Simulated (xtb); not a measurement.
Run report: SiNH₃ClF, energy and gradient calculation

System: SiNH₃ClF, SMILES N[SiH](F)Cl.
Method: GFN1-xTB (xtb 6.7.1).

The geometry comes from this level: PBE0-D4/def2-TZVP.

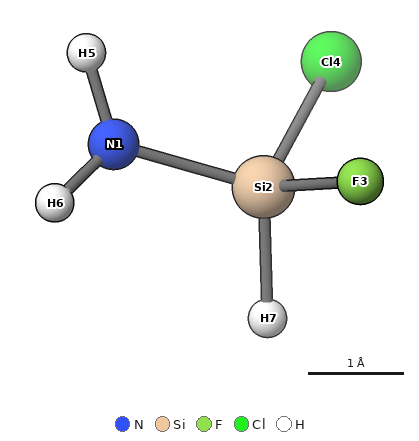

Figure 1. The input geometry (ball-and-stick view, seen at a tilt; atoms are numbered from 1 in the order of the input). Bond lengths as drawn: Cl–Si 2.04 Å, F–Si 1.59 Å, H–N 1.01 Å, H–Si 1.47 Å and N–Si 1.69 Å.

### Input (input.xyz)
```
7

N     -0.717200    -0.734700    -0.309900
Si     0.501500     0.342900     0.130400
F      0.745100     0.460300     1.700700
Cl    -0.054300     2.205200    -0.486900
H     -1.691000    -0.482900    -0.285700
H     -0.573900    -1.730700    -0.293500
H      1.789800    -0.060200    -0.455100
```

Launched with:
```bash
xtb input.xyz --grad --gfn 1 --json --uhf 0 > input.out
```

### Log
```
* xtb version 6.7.1
   ID    Z sym.   atoms
    1    7 N      1
    2   14 Si     2
    3    9 F      3
    4   17 Cl     4
    5    1 H      5-7

           -------------------------------------------------
          |                Calculation Setup                |
           -------------------------------------------------

          program call               : xtb input.xyz --grad --gfn 1 --json --uhf 0
          coordinate file            : input.xyz
          omp threads                :                     1

           -------------------------------------------------
          |                 G F N 1 - x T B                 |
           -------------------------------------------------

      * Hamiltonian:
        H0-scaling (s, p, d)           1.850000    2.250000    2.000000
        zeta-weighting                 0.000000
      * Dispersion:
        s8                             2.400000
        a1                             0.630000
        a2                             5.000000
        s9                             0.000000
      * Repulsion:
        kExp                           1.500000
        rExp                           1.000000
      * Coulomb:
        alpha                          2.000000
        third order                    atomic
        anisotropic                    false
      * Halogen bond correction:
        rad-scale                      1.300000
        damping                        0.440000

          ...................................................
          :                      SETUP                      :
          :.................................................:
          :  # basis functions                  34          :
          :  # atomic orbitals                  32          :
          :  # shells                           16          :
          :  # electrons                        26          :
          :  # halogen bonds                     1          :
          :  max. iterations                   250          :
          :  Hamiltonian                  GFN1-xTB          :
          :  restarted?                      false          :
          :  GBSA solvation                  false          :
          :  PC potential                    false          :
          :  electronic temp.          300.0000000     K    :
          :  accuracy                    1.0000000          :
          :  -> integral cutoff          0.2500000E+02      :
          :  -> integral neglect         0.1000000E-07      :
          :  -> SCF convergence          0.1000000E-05 Eh   :
          :  -> wf. convergence          0.2000000E-04 e    :
          :  Broyden damping             0.4000000          :
          :  net charge                          0          :
          :  unpaired electrons                  0          :
          ...................................................

 iter      E             dE          RMSdq      gap      omega  full diag
   1    -16.3402906 -0.163403E+02  0.715E+00    7.13       0.0  T
   2    -16.3497878 -0.949726E-02  0.420E+00    7.64       1.0  T
   3    -16.3439202  0.586766E-02  0.945E-01    7.28       1.0  T
   4    -16.3516636 -0.774346E-02  0.202E-01    7.56       1.0  T
   5    -16.3518298 -0.166138E-03  0.434E-02    7.51       1.0  T
   6    -16.3518357 -0.591696E-05  0.967E-03    7.52       3.9  T
   7    -16.3518358 -0.139120E-06  0.148E-03    7.52      25.5  T
   8    -16.3518358 -0.640758E-08  0.176E-04    7.52     215.3  T
   9    -16.3518358 -0.818581E-10  0.414E-05    7.52     914.0  T

   *** convergence criteria satisfied after 9 iterations ***

         #    Occupation            Energy/Eh            Energy/eV
      -------------------------------------------------------------
         1        2.0000           -0.9021548             -24.5489
       ...           ...                  ...                  ...
         7        2.0000           -0.5358571             -14.5814
         8        2.0000           -0.5247778             -14.2799
         9        2.0000           -0.4871085             -13.2549
        10        2.0000           -0.4725900             -12.8598
        11        2.0000           -0.4668607             -12.7039
        12        2.0000           -0.4579011             -12.4601
        13        2.0000           -0.4215989             -11.4723 (HOMO)
        14                         -0.1451624              -3.9501 (LUMO)
        15                         -0.1266858              -3.4473
        16                         -0.1101617              -2.9977
        17                         -0.0845823              -2.3016
        18                         -0.0690982              -1.8803
       ...                                ...                  ...
        32                          1.4039081              38.2023
      -------------------------------------------------------------
                  HL-Gap            0.2764365 Eh            7.5222 eV
             Fermi-level           -0.2833807 Eh           -7.7112 eV

 SCC (total)                   0 d,  0 h,  0 min,  0.004 sec
 SCC setup                      ...        0 min,  0.000 sec (  1.614%)
 Dispersion                     ...        0 min,  0.000 sec (  0.647%)
 classical contributions        ...        0 min,  0.000 sec (  0.455%)
 integral evaluation            ...        0 min,  0.001 sec ( 25.116%)
 iterations                     ...        0 min,  0.001 sec ( 29.814%)
 molecular gradient             ...        0 min,  0.001 sec ( 40.224%)
 printout                       ...        0 min,  0.000 sec (  2.000%)

         :::::::::::::::::::::::::::::::::::::::::::::::::::::
         ::                     SUMMARY                     ::
         :::::::::::::::::::::::::::::::::::::::::::::::::::::
         :: total energy             -16.262585407002 Eh    ::
         :: gradient norm              0.035954337412 Eh/a0 ::
         :: HOMO-LUMO gap              7.522220631397 eV    ::
         ::.................................................::
         :: SCC energy               -16.351835849931 Eh    ::
         :: -> electrostatic           0.031610484920 Eh    ::
         :: repulsion energy           0.091342140574 Eh    ::
         :: dispersion energy         -0.002091697645 Eh    ::
         :: halogen bond corr.         0.000000000000 Eh    ::
         :: add. restraining           0.000000000000 Eh    ::
         :: total charge              -0.000000000000 e     ::
         :::::::::::::::::::::::::::::::::::::::::::::::::::::

           -------------------------------------------------
          |                Property Printout                |
           -------------------------------------------------

    * Orbital Energies and Occupations

         #    Occupation            Energy/Eh            Energy/eV
      -------------------------------------------------------------
         1        2.0000           -0.9021548             -24.5489
         2        2.0000           -0.8240967             -22.4248
         3        2.0000           -0.7432963             -20.2261
         4        2.0000           -0.5855058             -15.9324
         5        2.0000           -0.5534989             -15.0615
         6        2.0000           -0.5369293             -14.6106
         7        2.0000           -0.5358571             -14.5814
         8        2.0000           -0.5247778             -14.2799
         9        2.0000           -0.4871085             -13.2549
        10        2.0000           -0.4725900             -12.8598
        11        2.0000           -0.4668607             -12.7039
        12        2.0000           -0.4579011             -12.4601
        13        2.0000           -0.4215989             -11.4723 (HOMO)
        14                         -0.1451624              -3.9501 (LUMO)
        15                         -0.1266858              -3.4473
        16                         -0.1101617              -2.9977
        17                         -0.0845823              -2.3016
        18                         -0.0690982              -1.8803
        19                         -0.0432666              -1.1773
        20                         -0.0333859              -0.9085
        21                         -0.0317155              -0.8630
        22                         -0.0165800              -0.4512
        23                         -0.0027302              -0.0743
        24                          0.0441218               1.2006
       ...                                ...                  ...
        32                          1.4039081              38.2023
      -------------------------------------------------------------
                  HL-Gap            0.2764365 Eh            7.5222 eV
             Fermi-level           -0.2833807 Eh           -7.7112 eV

  Mulliken/CM5 charges         n(s)   n(p)   n(d)
     1N    -0.48236 -0.90257   1.415  4.068  0.000
     2Si    0.46474  0.33982   1.018  1.451  1.065
     3F    -0.24562 -0.22394   1.763  5.483  0.000
     4Cl   -0.12013 -0.07410   1.891  5.239 -0.010
     5H     0.21560  0.41036   0.784  0.000  0.000
     6H     0.21269  0.40700   0.787  0.000  0.000
     7H    -0.04492  0.04342   1.045  0.000  0.000

Wiberg/Mayer (AO) data.
largest (>0.10) Wiberg bond orders for each atom

 ---------------------------------------------------------------------------
     #   Z sym  total        # sym  WBO       # sym  WBO       # sym  WBO
 ---------------------------------------------------------------------------
     1   7 N    3.213 --     2 Si   1.324     6 H    0.914     5 H    0.907
     2  14 Si   4.910 --     4 Cl   1.348     1 N    1.324     3 F    1.229
                             7 H    0.937
     3   9 F    1.297 --     2 Si   1.229
     4  17 Cl   1.425 --     2 Si   1.348
     5   1 H    0.956 --     1 N    0.907
     6   1 H    0.956 --     1 N    0.914
     7   1 H    0.993 --     2 Si   0.937
 ---------------------------------------------------------------------------

Topologies differ in total number of bonds
Writing topology from bond orders to xtbtopo.mol

 dipole moment from electron density (au)
     X       Y       Z
  -0.4910  -1.0811  -0.2270  total (Debye):    3.073

           -------------------------------------------------
          | TOTAL ENERGY              -16.262585407002 Eh   |
          | GRADIENT NORM               0.035954337412 Eh/α |
          | HOMO-LUMO GAP               7.522220631397 eV   |
           -------------------------------------------------

------------------------------------------------------------------------
------------------------------------------------------------------------
 total:
 *  cpu-time:     0 d,  0 h,  0 min,  0.007 sec
 * ratio c/w:     1.000 speedup
 SCF:
 *  cpu-time:     0 d,  0 h,  0 min,  0.004 sec
 * ratio c/w:     1.000 speedup
```

### Standard error
```
normal termination of xtb
```

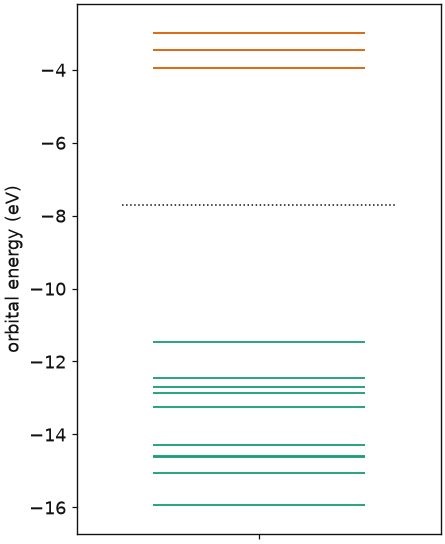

Figure 2. Orbital energies near the frontier; the dotted line parts filled from empty levels, and levels within 0.02 eV of each other stand side by side. Highest filled −11.47 eV, lowest empty −3.95 eV, 7.52 eV apart.

### Results in brief

- outcome: converged
- electrons treated: 26
- total energy: −16.262585 hartree
- dispersion energy: −0.002092 hartree
- basis functions: 34
- largest force: 1.512 eV/Å
- HOMO: −11.47 eV
- LUMO: −3.95 eV
- dipole moment: 3.07 D
- hardware: 1 thread of AMD EPYC (Zen 5), 16 GiB of memory available, shared host
- peak memory: 0.073 GiB
